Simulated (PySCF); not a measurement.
C₂H₉NOSi₂

Input file:

```
{"job": {"kind": "nmr", "xc": "PBE", "basis": "pcSseg-1", "solvent": "acetone", "every": 1, "pop": false}, "charge": 0, "multiplicity": 1}
Si     2.802712    -0.039515    -0.541131
O      1.354990    -0.723530    -0.295555
Si    -0.214258    -0.953456     0.035829
C     -1.505502     0.090736    -0.901474
C     -1.884041     0.722905     0.444280
N     -1.011246    -0.087412     1.291427
H      3.439001     0.082430     0.769863
H      2.614482     1.272908    -1.160362
H      3.508001    -0.963682    -1.425111
H     -0.332446    -2.400098     0.138120
H     -2.322040    -0.457386    -1.359093
H     -1.133026     0.813123    -1.621383
H     -1.657190     1.791520     0.498118
H     -2.934126     0.576154     0.715334
H     -0.731794     0.275596     2.187648
```

Run with:

```sh
OMP_NUM_THREADS=1 python ens_run.py task.json out
```

Geometry: GFN2-xTB, coordinate held.

Method: PySCF, PBE/pcSseg-1, SCF density, in a acetone solvent model, non-relativistic.

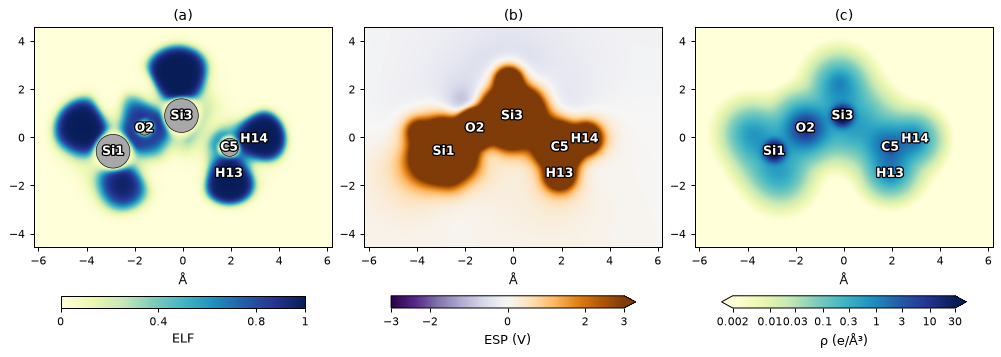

Figure 1. (a) electron localisation function; (b) molecular electrostatic potential; (c) electron density on the plane of atoms Si1, O2 and Si3. Grey discs cover the atomic cores in the ELF map.

Read the bonding off the picture.

Answer.
- The section cuts through Si, O, C and H sites.
- Si–O (1.62 Å): ρ at the midpoint is about 1.1 e/Å³; the ELF peaks at about 0.85 between the atoms; a short, strongly polar bond.
- C–H (1.09 Å): the density is about 2 e/Å³ at the midpoint; the ELF climbs to about 1 towards the hydrogen, as it does in any bond to H; a covalent bond by its length.
- The ELF also peaks beside O2, away from the bonds: lone-pair regions.
- In this plane, outside the dense part of the molecule, the potential is most negative (−0.9 V) near O2.

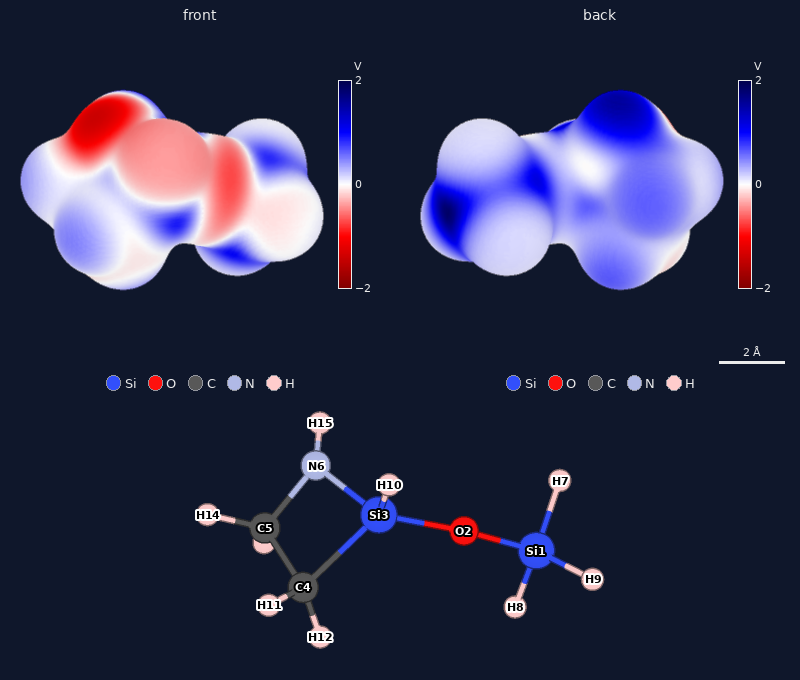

Figure 2. The molecular electrostatic potential painted on the density surface at 0.002 e/bohr³, seen from the front and from behind; the colour scale runs from red (negative) to blue (positive). The bare structure is drawn below in the same view.

Which sites attract a positive test charge, and which a negative one?

Answer. A positive charge is drawn to the negative regions and a negative charge to the positive ones. The most negative region (about −1.3 V) lies over N6, the most positive (about +1.6 V) over Si1. N6 is a likely acceptor of a hydrogen bond.

The PBE/pcSseg-1 NMR shielding run behind this (15 atoms in its input) took 11 s on one thread of AMD EPYC 9R45, with a peak memory of 0.64 GiB. The host was shared, so the time is rough.
